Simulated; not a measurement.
## Molecular dynamics of GaH₄BrO₃ (part 1 of 3)

System: GaH₄BrO₃.
Method: RKS BHLYP-D4/def2-SVP.

It belongs to a series of runs on one base structure; here: dynamics from the highest image of the converged band. Figures and captions count atoms from 1; the log counts them from 0 in places.

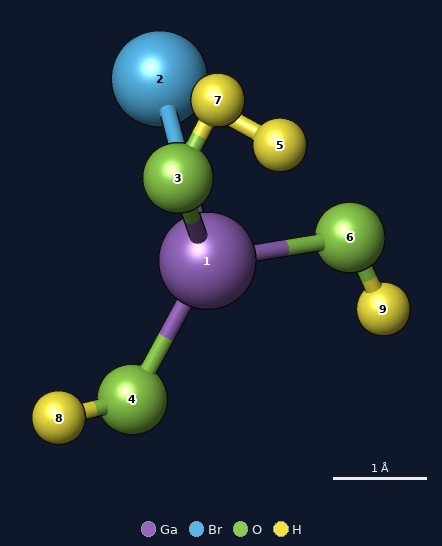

Fig. 1: The input geometry (ball-and-stick view, seen at a tilt; atoms are numbered from 1 in the order of the input). Sticks mark near contacts.

**Input file**
```yaml
crystal:
  periodic: [false, false, false]
  atoms:
    - { symbol: Ga, position_ang: [-0.39597, 0.26379, -0.098118] }
    - { symbol: Br, position_ang: [1.440161, -1.944155, -0.547923] }
    - { symbol: O, position_ang: [-0.410174, 1.074271, -1.658788] }
    - { symbol: O, position_ang: [-1.853929, -0.329235, 0.688565] }
    - { symbol: H, position_ang: [1.605147, -0.857404, 0.482091] }
    - { symbol: O, position_ang: [1.011936, 0.457738, 1.05033] }
    - { symbol: H, position_ang: [0.437921, 1.287046, -2.039546] }
    - { symbol: H, position_ang: [-2.629185, -0.42298, 0.141195] }
    - { symbol: H, position_ang: [0.794293, 0.470929, 1.982194] }
basis:
  gaussian: { orbitals: def2-SVP }
hamiltonian:
  xc: { name: BHLYP }
  dispersion: d4
md:
  timestep: 0.5
  n_steps: 200
  ensemble: nve
  temperature: 100.0
  initial_velocities: maxwell_boltzmann
  seed: 8068
```

Launch command:
```bash
dft run input.yaml --threads 4 --pin off --max-ram 5120MiB --backend cpu --events-out ev --progress --plain --runs-dir out
```

**Log**
```
Engine: dft, aarch64-unknown-linux-gnu
Functional definition: BHLYP
  parameter a = 0.5
  exchange = (1 - a)*b88_x + a*exact_x
  correlation = lyp_c
1300 factors; integrals over basis functions are off by at most 2.6e-4 eV
mean field evaluation 1: about -128599.6157 eV, gradient 7.4e1 eV
mean field evaluation 2: about -128594.1501 eV, gradient 9.3e1 eV
mean field evaluation 4: about -128608.9246 eV, gradient 2.0e0 eV
mean field evaluation 8: about -128608.9652 eV, gradient 1.7e-1 eV
mean field evaluation 16: about -128608.9653 eV, gradient 3.5e-5 eV
mean field -128608.96525280 eV, -4726.2922987526 hartree, gradient 3.5e-5 eV, S^2 0.000000; 0 other end points of the search recorded, 0 dependent functions left out
the calculation of the forces begins
reference -128608.96542525 eV, -4726.2923050900 hartree; 47, 47 occupied and 79, 79 virtual orbitals, 1300 factors
md step     0: t =     0.00 fs  T =   100.0 K  F+E_penalty+E_count = -128609.25425255 eV  E_kin = 0.090482 eV  conserved = -128609.16377055 eV  (28 SCF iters)
these checks for a lower state are left out or cut short: starts, cluster_reference, orbital_swaps, neighbouring_geometries, increment
1300 factors; integrals over basis functions are off by at most 2.6e-4 eV
mean field -128608.96420267 eV, -4726.2922601611 hartree, gradient 2.0e-5 eV, S^2 0.000000; 0 other end points of the search recorded, 0 dependent functions left out
the calculation of the forces begins
reference -128608.96437505 eV, -4726.2922664962 hartree; 47, 47 occupied and 79, 79 virtual orbitals, 1300 factors
md step     1: t =     0.50 fs  T =    98.9 K  F+E_penalty+E_count = -128609.25325627 eV  E_kin = 0.089524 eV  conserved = -128609.16373213 eV  (33 SCF iters)
[... from here on the SCF iterations and repeated set-up lines of each step are left out, up to the last step ...]
md step     2: t =     1.00 fs  T =    96.3 K  F+E_penalty+E_count = -128609.25075039 eV  E_kin = 0.087099 eV  conserved = -128609.16365154 eV  (26 SCF iters)
md step     3: t =     1.50 fs  T =    93.3 K  F+E_penalty+E_count = -128609.24795652 eV  E_kin = 0.084383 eV  conserved = -128609.16357316 eV  (25 SCF iters)
md step     4: t =     2.00 fs  T =    91.2 K  F+E_penalty+E_count = -128609.24607184 eV  E_kin = 0.082533 eV  conserved = -128609.16353893 eV  (25 SCF iters)
md step     5: t =     2.50 fs  T =    90.7 K  F+E_penalty+E_count = -128609.24562256 eV  E_kin = 0.082057 eV  conserved = -128609.16356599 eV  (25 SCF iters)
md step     6: t =     3.00 fs  T =    91.2 K  F+E_penalty+E_count = -128609.24619759 eV  E_kin = 0.082559 eV  conserved = -128609.16363826 eV  (25 SCF iters)
md step     7: t =     3.50 fs  T =    91.7 K  F+E_penalty+E_count = -128609.24669460 eV  E_kin = 0.082979 eV  conserved = -128609.16371570 eV  (26 SCF iters)
md step     8: t =     4.00 fs  T =    90.8 K  F+E_penalty+E_count = -128609.24593709 eV  E_kin = 0.082182 eV  conserved = -128609.16375552 eV  (26 SCF iters)
md step     9: t =     4.50 fs  T =    88.0 K  F+E_penalty+E_count = -128609.24333435 eV  E_kin = 0.079600 eV  conserved = -128609.16373439 eV  (26 SCF iters)
md step    10: t =     5.00 fs  T =    83.5 K  F+E_penalty+E_count = -128609.23923779 eV  E_kin = 0.075576 eV  conserved = -128609.16366138 eV  (26 SCF iters)
md step    11: t =     5.50 fs  T =    78.7 K  F+E_penalty+E_count = -128609.23479430 eV  E_kin = 0.071219 eV  conserved = -128609.16357486 eV  (25 SCF iters)
md step    12: t =     6.00 fs  T =    75.0 K  F+E_penalty+E_count = -128609.23134928 eV  E_kin = 0.067827 eV  conserved = -128609.16352264 eV  (26 SCF iters)
md step    13: t =     6.50 fs  T =    73.1 K  F+E_penalty+E_count = -128609.22971030 eV  E_kin = 0.066176 eV  conserved = -128609.16353446 eV  (25 SCF iters)
md step    14: t =     7.00 fs  T =    73.0 K  F+E_penalty+E_count = -128609.22969442 eV  E_kin = 0.066092 eV  conserved = -128609.16360282 eV  (26 SCF iters)
md step    15: t =     7.50 fs  T =    73.6 K  F+E_penalty+E_count = -128609.23024260 eV  E_kin = 0.066555 eV  conserved = -128609.16368756 eV  (26 SCF iters)
md step    16: t =     8.00 fs  T =    73.3 K  F+E_penalty+E_count = -128609.23003721 eV  E_kin = 0.066297 eV  conserved = -128609.16373987 eV  (26 SCF iters)
md step    17: t =     8.50 fs  T =    71.3 K  F+E_penalty+E_count = -128609.22825462 eV  E_kin = 0.064524 eV  conserved = -128609.16373053 eV  (27 SCF iters)
md step    18: t =     9.00 fs  T =    67.8 K  F+E_penalty+E_count = -128609.22502036 eV  E_kin = 0.061355 eV  conserved = -128609.16366507 eV  (27 SCF iters)
md step    19: t =     9.50 fs  T =    63.8 K  F+E_penalty+E_count = -128609.22132944 eV  E_kin = 0.057750 eV  conserved = -128609.16357920 eV  (25 SCF iters)
md step    20: t =    10.00 fs  T =    60.8 K  F+E_penalty+E_count = -128609.21849775 eV  E_kin = 0.054979 eV  conserved = -128609.16351892 eV  (26 SCF iters)
md step    21: t =    10.50 fs  T =    59.6 K  F+E_penalty+E_count = -128609.21745215 eV  E_kin = 0.053936 eV  conserved = -128609.16351594 eV  (30 SCF iters)
md step    22: t =    11.00 fs  T =    60.4 K  F+E_penalty+E_count = -128609.21823959 eV  E_kin = 0.054668 eV  conserved = -128609.16357116 eV  (24 SCF iters)
md step    23: t =    11.50 fs  T =    62.3 K  F+E_penalty+E_count = -128609.22001199 eV  E_kin = 0.056357 eV  conserved = -128609.16365459 eV  (26 SCF iters)
md step    24: t =    12.00 fs  T =    63.8 K  F+E_penalty+E_count = -128609.22148934 eV  E_kin = 0.057768 eV  conserved = -128609.16372130 eV  (25 SCF iters)
md step    25: t =    12.50 fs  T =    64.0 K  F+E_penalty+E_count = -128609.22165436 eV  E_kin = 0.057919 eV  conserved = -128609.16373515 eV  (25 SCF iters)
md step    26: t =    13.00 fs  T =    62.6 K  F+E_penalty+E_count = -128609.22031190 eV  E_kin = 0.056625 eV  conserved = -128609.16368739 eV  (26 SCF iters)
md step    27: t =    13.50 fs  T =    60.4 K  F+E_penalty+E_count = -128609.21821391 eV  E_kin = 0.054610 eV  conserved = -128609.16360370 eV  (26 SCF iters)
md step    28: t =    14.00 fs  T =    58.7 K  F+E_penalty+E_count = -128609.21665938 eV  E_kin = 0.053128 eV  conserved = -128609.16353124 eV  (25 SCF iters)
md step    29: t =    14.50 fs  T =    58.9 K  F+E_penalty+E_count = -128609.21676855 eV  E_kin = 0.053257 eV  conserved = -128609.16351199 eV  (25 SCF iters)
md step    30: t =    15.00 fs  T =    61.1 K  F+E_penalty+E_count = -128609.21883774 eV  E_kin = 0.055280 eV  conserved = -128609.16355755 eV  (26 SCF iters)
md step    31: t =    15.50 fs  T =    64.7 K  F+E_penalty+E_count = -128609.22216187 eV  E_kin = 0.058520 eV  conserved = -128609.16364171 eV  (27 SCF iters)
md step    32: t =    16.00 fs  T =    68.2 K  F+E_penalty+E_count = -128609.22543580 eV  E_kin = 0.061719 eV  conserved = -128609.16371663 eV  (27 SCF iters)
md step    33: t =    16.50 fs  T =    70.5 K  F+E_penalty+E_count = -128609.22748947 eV  E_kin = 0.063748 eV  conserved = -128609.16374117 eV  (27 SCF iters)
md step    34: t =    17.00 fs  T =    71.0 K  F+E_penalty+E_count = -128609.22792508 eV  E_kin = 0.064222 eV  conserved = -128609.16370308 eV  (27 SCF iters)
md step    35: t =    17.50 fs  T =    70.4 K  F+E_penalty+E_count = -128609.22731168 eV  E_kin = 0.063688 eV  conserved = -128609.16362386 eV  (27 SCF iters)
md step    36: t =    18.00 fs  T =    70.0 K  F+E_penalty+E_count = -128609.22685745 eV  E_kin = 0.063311 eV  conserved = -128609.16354599 eV  (26 SCF iters)
md step    37: t =    18.50 fs  T =    71.0 K  F+E_penalty+E_count = -128609.22775474 eV  E_kin = 0.064244 eV  conserved = -128609.16351069 eV  (26 SCF iters)
md step    38: t =    19.00 fs  T =    74.1 K  F+E_penalty+E_count = -128609.23054843 eV  E_kin = 0.067014 eV  conserved = -128609.16353462 eV  (25 SCF iters)
md step    39: t =    19.50 fs  T =    78.8 K  F+E_penalty+E_count = -128609.23486733 eV  E_kin = 0.071264 eV  conserved = -128609.16360320 eV  (26 SCF iters)
md step    40: t =    20.00 fs  T =    84.0 K  F+E_penalty+E_count = -128609.23965485 eV  E_kin = 0.075978 eV  conserved = -128609.16367654 eV  (32 SCF iters)
md step    41: t =    20.50 fs  T =    88.5 K  F+E_penalty+E_count = -128609.24378662 eV  E_kin = 0.080076 eV  conserved = -128609.16371060 eV  (33 SCF iters)
md step    42: t =    21.00 fs  T =    91.8 K  F+E_penalty+E_count = -128609.24674960 eV  E_kin = 0.083069 eV  conserved = -128609.16368072 eV  (32 SCF iters)
md step    43: t =    21.50 fs  T =    94.4 K  F+E_penalty+E_count = -128609.24901990 eV  E_kin = 0.085424 eV  conserved = -128609.16359547 eV  (31 SCF iters)
md step    44: t =    22.00 fs  T =    97.7 K  F+E_penalty+E_count = -128609.25192316 eV  E_kin = 0.088429 eV  conserved = -128609.16349405 eV  (29 SCF iters)
md step    45: t =    22.50 fs  T =   103.5 K  F+E_penalty+E_count = -128609.25703182 eV  E_kin = 0.093608 eV  conserved = -128609.16342368 eV  (33 SCF iters)
md step    46: t =    23.00 fs  T =   112.8 K  F+E_penalty+E_count = -128609.26543507 eV  E_kin = 0.102022 eV  conserved = -128609.16341274 eV  (32 SCF iters)
md step    47: t =    23.50 fs  T =   125.8 K  F+E_penalty+E_count = -128609.27730942 eV  E_kin = 0.113857 eV  conserved = -128609.16345265 eV  (32 SCF iters)
md step    48: t =    24.00 fs  T =   142.1 K  F+E_penalty+E_count = -128609.29205153 eV  E_kin = 0.128547 eV  conserved = -128609.16350407 eV  (33 SCF iters)
md step    49: t =    24.50 fs  T =   160.6 K  F+E_penalty+E_count = -128609.30887758 eV  E_kin = 0.145351 eV  conserved = -128609.16352612 eV  (32 SCF iters)
md step    50: t =    25.00 fs  T =   181.2 K  F+E_penalty+E_count = -128609.32748510 eV  E_kin = 0.163985 eV  conserved = -128609.16350011 eV  (33 SCF iters)
md step    51: t =    25.50 fs  T =   204.4 K  F+E_penalty+E_count = -128609.34835559 eV  E_kin = 0.184907 eV  conserved = -128609.16344904 eV  (32 SCF iters)
md step    52: t =    26.00 fs  T =   231.0 K  F+E_penalty+E_count = -128609.37243212 eV  E_kin = 0.208995 eV  conserved = -128609.16343700 eV  (33 SCF iters)
md step    53: t =    26.50 fs  T =   261.5 K  F+E_penalty+E_count = -128609.40018539 eV  E_kin = 0.236631 eV  conserved = -128609.16355420 eV  (32 SCF iters)
md step    54: t =    27.00 fs  T =   294.5 K  F+E_penalty+E_count = -128609.43031758 eV  E_kin = 0.266429 eV  conserved = -128609.16388865 eV  (31 SCF iters)
md step    55: t =    27.50 fs  T =   325.0 K  F+E_penalty+E_count = -128609.45855788 eV  E_kin = 0.294074 eV  conserved = -128609.16448392 eV  (31 SCF iters, 3 dispersion substeps)
md step    56: t =    28.00 fs  T =   344.8 K  F+E_penalty+E_count = -128609.47724325 eV  E_kin = 0.311980 eV  conserved = -128609.16526284 eV  (32 SCF iters, 3 dispersion substeps)
md step    57: t =    28.50 fs  T =   343.6 K  F+E_penalty+E_count = -128609.47678499 eV  E_kin = 0.310855 eV  conserved = -128609.16593008 eV  (32 SCF iters, 3 dispersion substeps)
md step    58: t =    29.00 fs  T =   314.3 K  F+E_penalty+E_count = -128609.45030425 eV  E_kin = 0.284356 eV  conserved = -128609.16594858 eV  (32 SCF iters, 3 dispersion substeps)
md step    59: t =    29.50 fs  T =   261.4 K  F+E_penalty+E_count = -128609.40132337 eV  E_kin = 0.236484 eV  conserved = -128609.16483968 eV  (32 SCF iters, 3 dispersion substeps)
md step    60: t =    30.00 fs  T =   206.4 K  F+E_penalty+E_count = -128609.34965056 eV  E_kin = 0.186750 eV  conserved = -128609.16290096 eV  (33 SCF iters, 3 dispersion substeps)
md step    61: t =    30.50 fs  T =   181.3 K  F+E_penalty+E_count = -128609.32560951 eV  E_kin = 0.164074 eV  conserved = -128609.16153593 eV  (33 SCF iters, 3 dispersion substeps)
md step    62: t =    31.00 fs  T =   207.2 K  F+E_penalty+E_count = -128609.34949848 eV  E_kin = 0.187443 eV  conserved = -128609.16205579 eV  (28 SCF iters, 3 dispersion substeps)
md step    63: t =    31.50 fs  T =   275.7 K  F+E_penalty+E_count = -128609.41348632 eV  E_kin = 0.249417 eV  conserved = -128609.16406928 eV  (33 SCF iters, 3 dispersion substeps)
md step    64: t =    32.00 fs  T =   354.9 K  F+E_penalty+E_count = -128609.48711452 eV  E_kin = 0.321143 eV  conserved = -128609.16597142 eV  (33 SCF iters, 3 dispersion substeps)
md step    65: t =    32.50 fs  T =   412.6 K  F+E_penalty+E_count = -128609.54003178 eV  E_kin = 0.373315 eV  conserved = -128609.16671704 eV  (33 SCF iters, 3 dispersion substeps)
md step    66: t =    33.00 fs  T =   432.9 K  F+E_penalty+E_count = -128609.55804528 eV  E_kin = 0.391663 eV  conserved = -128609.16638189 eV  (33 SCF iters, 3 dispersion substeps)
md step    67: t =    33.50 fs  T =   417.7 K  F+E_penalty+E_count = -128609.54342823 eV  E_kin = 0.377901 eV  conserved = -128609.16552733 eV  (33 SCF iters, 3 dispersion substeps)
md step    68: t =    34.00 fs  T =   378.7 K  F+E_penalty+E_count = -128609.50730464 eV  E_kin = 0.342684 eV  conserved = -128609.16462084 eV  (33 SCF iters, 3 dispersion substeps)
md step    69: t =    34.50 fs  T =   330.1 K  F+E_penalty+E_count = -128609.46258004 eV  E_kin = 0.298686 eV  conserved = -128609.16389375 eV  (33 SCF iters, 3 dispersion substeps)
md step    70: t =    35.00 fs  T =   283.7 K  F+E_penalty+E_count = -128609.42008300 eV  E_kin = 0.256675 eV  conserved = -128609.16340833 eV  (32 SCF iters, 3 dispersion substeps)
md step    71: t =    35.50 fs  T =   247.7 K  F+E_penalty+E_count = -128609.38727717 eV  E_kin = 0.224137 eV  conserved = -128609.16314002 eV  (34 SCF iters, 3 dispersion substeps)
md step    72: t =    36.00 fs  T =   227.0 K  F+E_penalty+E_count = -128609.36840992 eV  E_kin = 0.205382 eV  conserved = -128609.16302781 eV  (34 SCF iters, 3 dispersion substeps)
md step    73: t =    36.50 fs  T =   223.6 K  F+E_penalty+E_count = -128609.36532613 eV  E_kin = 0.202321 eV  conserved = -128609.16300550 eV  (27 SCF iters, 3 dispersion substeps)
md step    74: t =    37.00 fs  T =   238.1 K  F+E_penalty+E_count = -128609.37842967 eV  E_kin = 0.215400 eV  conserved = -128609.16302974 eV  (33 SCF iters, 3 dispersion substeps)
md step    75: t =    37.50 fs  T =   269.9 K  F+E_penalty+E_count = -128609.40733537 eV  E_kin = 0.244229 eV  conserved = -128609.16310619 eV  (33 SCF iters, 3 dispersion substeps)
md step    76: t =    38.00 fs  T =   317.7 K  F+E_penalty+E_count = -128609.45080166 eV  E_kin = 0.287495 eV  conserved = -128609.16330636 eV  (33 SCF iters, 3 dispersion substeps)
md step    77: t =    38.50 fs  T =   377.9 K  F+E_penalty+E_count = -128609.50570765 eV  E_kin = 0.341946 eV  conserved = -128609.16376119 eV  (33 SCF iters, 3 dispersion substeps)
md step    78: t =    39.00 fs  T =   442.8 K  F+E_penalty+E_count = -128609.56522814 eV  E_kin = 0.400618 eV  conserved = -128609.16461062 eV  (33 SCF iters, 3 dispersion substeps)
md step    79: t =    39.50 fs  T =   498.6 K  F+E_penalty+E_count = -128609.61706259 eV  E_kin = 0.451184 eV  conserved = -128609.16587894 eV  (32 SCF iters, 3 dispersion substeps)
md step    80: t =    40.00 fs  T =   526.6 K  F+E_penalty+E_count = -128609.64368798 eV  E_kin = 0.476436 eV  conserved = -128609.16725150 eV  (30 SCF iters, 3 dispersion substeps)
md step    81: t =    40.50 fs  T =   508.4 K  F+E_penalty+E_count = -128609.62784144 eV  E_kin = 0.459974 eV  conserved = -128609.16786733 eV  (32 SCF iters, 3 dispersion substeps)
md step    82: t =    41.00 fs  T =   441.0 K  F+E_penalty+E_count = -128609.56558228 eV  E_kin = 0.398986 eV  conserved = -128609.16659647 eV  (31 SCF iters, 3 dispersion substeps)
md step    83: t =    41.50 fs  T =   351.4 K  F+E_penalty+E_count = -128609.48140038 eV  E_kin = 0.317994 eV  conserved = -128609.16340589 eV  (33 SCF iters, 3 dispersion substeps)
md step    84: t =    42.00 fs  T =   292.8 K  F+E_penalty+E_count = -128609.42560943 eV  E_kin = 0.264949 eV  conserved = -128609.16065998 eV  (33 SCF iters, 3 dispersion substeps)
md step    85: t =    42.50 fs  T =   307.2 K  F+E_penalty+E_count = -128609.43906013 eV  E_kin = 0.277922 eV  conserved = -128609.16113822 eV  (34 SCF iters, 3 dispersion substeps)
md step    86: t =    43.00 fs  T =   387.5 K  F+E_penalty+E_count = -128609.51482367 eV  E_kin = 0.350578 eV  conserved = -128609.16424568 eV  (33 SCF iters, 3 dispersion substeps)
md step    87: t =    43.50 fs  T =   485.4 K  F+E_penalty+E_count = -128609.60618574 eV  E_kin = 0.439242 eV  conserved = -128609.16694392 eV  (33 SCF iters, 3 dispersion substeps)
md step    88: t =    44.00 fs  T =   554.2 K  F+E_penalty+E_count = -128609.66913266 eV  E_kin = 0.501490 eV  conserved = -128609.16764251 eV  (32 SCF iters, 3 dispersion substeps)
md step    89: t =    44.50 fs  T =   575.5 K  F+E_penalty+E_count = -128609.68757140 eV  E_kin = 0.520692 eV  conserved = -128609.16687989 eV  (32 SCF iters, 3 dispersion substeps)
md step    90: t =    45.00 fs  T =   555.5 K  F+E_penalty+E_count = -128609.66833897 eV  E_kin = 0.502647 eV  conserved = -128609.16569194 eV  (33 SCF iters, 3 dispersion substeps)
md step    91: t =    45.50 fs  T =   510.7 K  F+E_penalty+E_count = -128609.62676897 eV  E_kin = 0.462118 eV  conserved = -128609.16465057 eV  (33 SCF iters, 3 dispersion substeps)
md step    92: t =    46.00 fs  T =   457.3 K  F+E_penalty+E_count = -128609.57761846 eV  E_kin = 0.413737 eV  conserved = -128609.16388130 eV  (33 SCF iters, 3 dispersion substeps)
md step    93: t =    46.50 fs  T =   407.9 K  F+E_penalty+E_count = -128609.53240608 eV  E_kin = 0.369069 eV  conserved = -128609.16333708 eV  (33 SCF iters, 3 dispersion substeps)
md step    94: t =    47.00 fs  T =   372.0 K  F+E_penalty+E_count = -128609.49958176 eV  E_kin = 0.336615 eV  conserved = -128609.16296685 eV  (32 SCF iters, 3 dispersion substeps)
md step    95: t =    47.50 fs  T =   356.2 K  F+E_penalty+E_count = -128609.48501308 eV  E_kin = 0.322258 eV  conserved = -128609.16275467 eV  (33 SCF iters, 3 dispersion substeps)
md step    96: t =    48.00 fs  T =   364.0 K  F+E_penalty+E_count = -128609.49209319 eV  E_kin = 0.329390 eV  conserved = -128609.16270362 eV  (26 SCF iters, 3 dispersion substeps)
md step    97: t =    48.50 fs  T =   396.5 K  F+E_penalty+E_count = -128609.52163146 eV  E_kin = 0.358805 eV  conserved = -128609.16282613 eV  (33 SCF iters, 3 dispersion substeps)
md step    98: t =    49.00 fs  T =   451.5 K  F+E_penalty+E_count = -128609.57165395 eV  E_kin = 0.408495 eV  conserved = -128609.16315927 eV  (33 SCF iters, 3 dispersion substeps)
md step    99: t =    49.50 fs  T =   522.9 K  F+E_penalty+E_count = -128609.63690667 eV  E_kin = 0.473119 eV  conserved = -128609.16378791 eV  (28 SCF iters, 3 dispersion substeps)
md step   100: t =    50.00 fs  T =   600.1 K  F+E_penalty+E_count = -128609.70777499 eV  E_kin = 0.542943 eV  conserved = -128609.16483169 eV  (33 SCF iters, 3 dispersion substeps)
md step   101: t =    50.50 fs  T =   666.0 K  F+E_penalty+E_count = -128609.76892754 eV  E_kin = 0.602601 eV  conserved = -128609.16632681 eV  (32 SCF iters, 3 dispersion substeps)
md step   102: t =    51.00 fs  T =   698.1 K  F+E_penalty+E_count = -128609.79959386 eV  E_kin = 0.631659 eV  conserved = -128609.16793458 eV  (32 SCF iters, 3 dispersion substeps)
md step   103: t =    51.50 fs  T =   675.4 K  F+E_penalty+E_count = -128609.77971192 eV  E_kin = 0.611114 eV  conserved = -128609.16859786 eV  (32 SCF iters, 3 dispersion substeps)
md step   104: t =    52.00 fs  T =   595.8 K  F+E_penalty+E_count = -128609.70599391 eV  E_kin = 0.539133 eV  conserved = -128609.16686119 eV  (32 SCF iters, 3 dispersion substeps)
md step   105: t =    52.50 fs  T =   495.5 K  F+E_penalty+E_count = -128609.61112123 eV  E_kin = 0.448315 eV  conserved = -128609.16280588 eV  (32 SCF iters, 3 dispersion substeps)
md step   106: t =    53.00 fs  T =   440.3 K  F+E_penalty+E_count = -128609.55821918 eV  E_kin = 0.398408 eV  conserved = -128609.15981098 eV  (33 SCF iters, 3 dispersion substeps)
```

Timing: the BHLYP-D4/def2-SVP dynamics run behind this (9 atoms in its input) took 14 min of wall time on 4 threads of Arm Neoverse N1, with a peak memory of 0.36 GiB. The host was shared with other jobs. The program was a development build.
